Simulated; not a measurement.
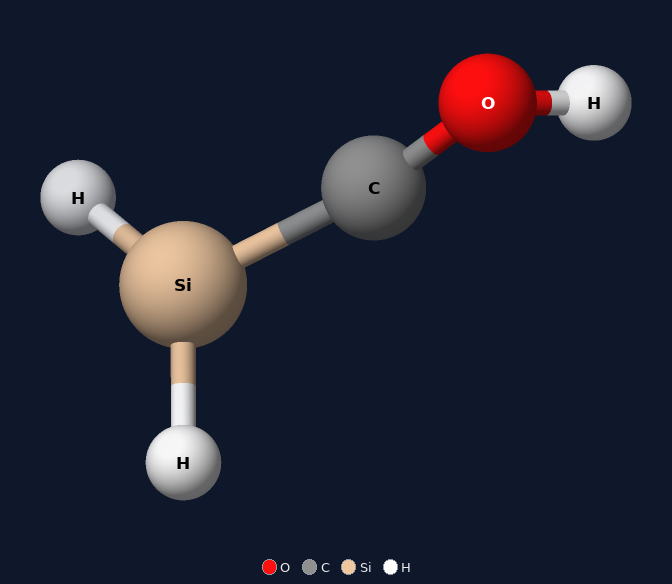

Charge +1, singlet. The computed structure is the end point of a PBE0-D4/def2-TZVP optimisation. No frequency run is at hand to confirm it as a minimum. Method: RKS PBE0-D4/def2-TZVPP.

Give the HOMO–LUMO gap at this level.

Answer. 3.94 eV.

Give the HOMO energy (Kohn–Sham orbital) at this level.

Answer. −12.89 eV.

Timing: the PBE0-D4/def2-TZVPP run behind this (6 atoms in its input) took 1.4 s of wall time on 2 threads of Arm Neoverse V2. The host was shared with other jobs. The program was a development build.
